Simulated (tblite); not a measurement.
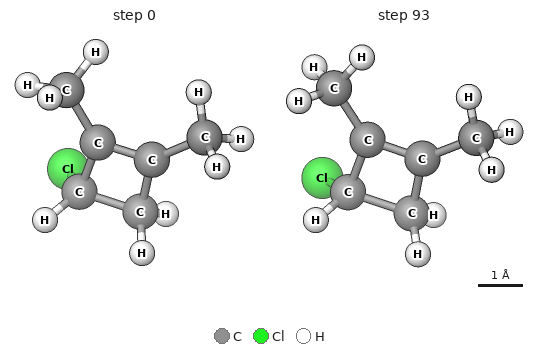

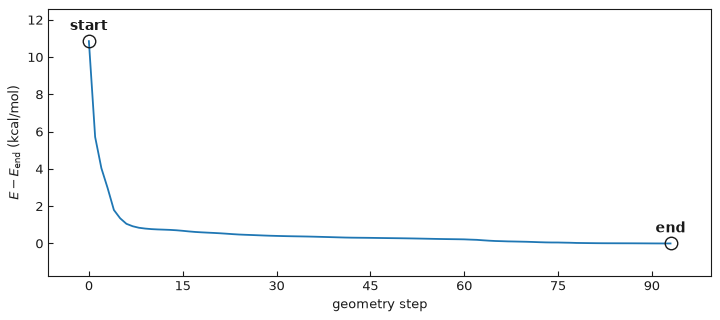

First and last geometry of a relaxation of C$_{6}$H$_{9}$Cl, with the history of the run. Style: ball-and-stick. Shown at a tilt.

Computed with GFN2-xTB geometry optimisation, gas phase in tblite. 

Q: What do the curves and the structures tell?

A: It converged. The largest move after the best rigid fit is that of an H atom, 0.65 Å. Largest moves by element: H 0.65 Å, Cl 0.41 Å, C 0.07 Å. Among the contacts that change: C–C 1.485 → 1.547 Å, C–C 1.469 → 1.513 Å, C–H 1.125 → 1.090 Å, C–C 1.313 → 1.338 Å. Bond angles that change, for instance: Cl–C–H 114.8° → 106.6°, Cl–C–C 108.3° → 114.8°, C–C–Cl 110.5° → 115.4°. Among other motions, torsion angles change about C–C by about 35°. The energy falls by 10.9 kcal/mol in 93 geometry steps.
